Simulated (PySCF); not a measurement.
**NMR shielding calculation, with input and output: CH7AlN (charge +1)**

- system: CH7AlN, charge +1
- method: GIAO PBE0/LANL2DZ NMR shielding, non-relativistic, gas phase (PySCF 2.14.0)

The run did not end well. The geometry comes from this level: GFN2-xTB.

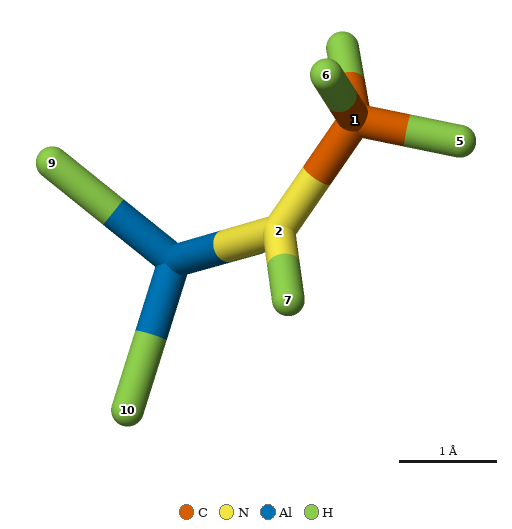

Figure 1. The input geometry (stick view, seen at a tilt; atoms are numbered from 1 in the order of the input). Sticks mark near contacts. Bond lengths as drawn: Al–H 1.62 Å, Al–N 1.84 Å, C–H 1.09 to 1.11 Å, C–N 1.44 Å and H–N 1.02 Å.

Input
```
{"job": {"kind": "nmr", "xc": "PBE0", "basis": "LANL2DZ", "pop": false, "scf": {"diis": false, "max_cycle": 94}}, "charge": 1, "multiplicity": 1}
C     -1.468424    -0.128795     0.045046
N     -0.203964     0.550703     0.056076
Al     1.510920    -0.111390    -0.070588
H     -1.274674    -1.197113    -0.052360
H     -2.119679     0.173301    -0.797636
H     -2.054294     0.023668     0.971934
H     -0.350021     1.552939     0.148696
H      1.639091    -1.027894    -1.403544
H      1.852450    -1.021401     1.228239
H      2.477478     1.190636    -0.148391
```

The first line tells a small driver script what to run in PySCF; the rest is the geometry in Å.

Run on 1 CPU thread, shared host.

Run as:
```bash
OMP_NUM_THREADS=1 python <driver script> task.json out
```

Output
```
final grid: 71696 points
cycle   1  E = -98.4293311681  dE = -4.854e-01  |g| = 2.930e-01  |ddm| = 2.913e+00
cycle   2  E = -97.9100202885  dE =  5.193e-01  |g| = 8.744e-01  |ddm| = 1.752e+00
cycle   3  E = -97.0496973719  dE =  8.603e-01  |g| = 1.977e+00  |ddm| = 2.688e+00
cycle   4  E = -92.3555099611  dE =  4.694e+00  |g| = 3.425e+00  |ddm| = 6.332e+00
cycle   5  E = -65.3579063534  dE =  2.700e+01  |g| = 3.558e+00  |ddm| = 1.709e+01
cycle   6  E = -82.1685772635  dE = -1.681e+01  |g| = 4.176e+00  |ddm| = 1.787e+01
cycle   7  E = -64.5373354597  dE =  1.763e+01  |g| = 3.387e+00  |ddm| = 1.913e+01
cycle   8  E = -82.1506746858  dE = -1.761e+01  |g| = 4.169e+00  |ddm| = 1.913e+01
cycle   9  E = -64.5376087039  dE =  1.761e+01  |g| = 3.388e+00  |ddm| = 1.913e+01
cycle  10  E = -82.1506556568  dE = -1.761e+01  |g| = 4.169e+00  |ddm| = 1.913e+01
[... 74 cycles left out ...]
cycle  85  E = -64.5376127896  dE =  1.761e+01  |g| = 3.388e+00  |ddm| = 1.913e+01
cycle  86  E = -82.1506587886  dE = -1.761e+01  |g| = 4.169e+00  |ddm| = 1.913e+01
cycle  87  E = -64.5376127896  dE =  1.761e+01  |g| = 3.388e+00  |ddm| = 1.913e+01
cycle  88  E = -82.1506587886  dE = -1.761e+01  |g| = 4.169e+00  |ddm| = 1.913e+01
cycle  89  E = -64.5376127896  dE =  1.761e+01  |g| = 3.388e+00  |ddm| = 1.913e+01
cycle  90  E = -82.1506587886  dE = -1.761e+01  |g| = 4.169e+00  |ddm| = 1.913e+01
cycle  91  E = -64.5376127896  dE =  1.761e+01  |g| = 3.388e+00  |ddm| = 1.913e+01
cycle  92  E = -82.1506587886  dE = -1.761e+01  |g| = 4.169e+00  |ddm| = 1.913e+01
cycle  93  E = -64.5376127896  dE =  1.761e+01  |g| = 3.388e+00  |ddm| = 1.913e+01
cycle  94  E = -82.1506587886  dE = -1.761e+01  |g| = 4.169e+00  |ddm| = 1.913e+01
SCF not converged, last energy = -82.1506587886
```

Outcome

- outcome: not converged
- total energy: −82.150659 hartree
- HOMO: −66.86 eV
- LUMO: −65.98 eV
- wall time: 19 s
- peak memory: 0.29 GiB

What went wrong

Some settings of this run were drawn to be unusual or wrong. The run did not converge. At least one of its steps failed, so the values that rest on that step are not results.

Hardware: one thread of Intel Xeon at 2.5 GHz. The machine was shared with other jobs.
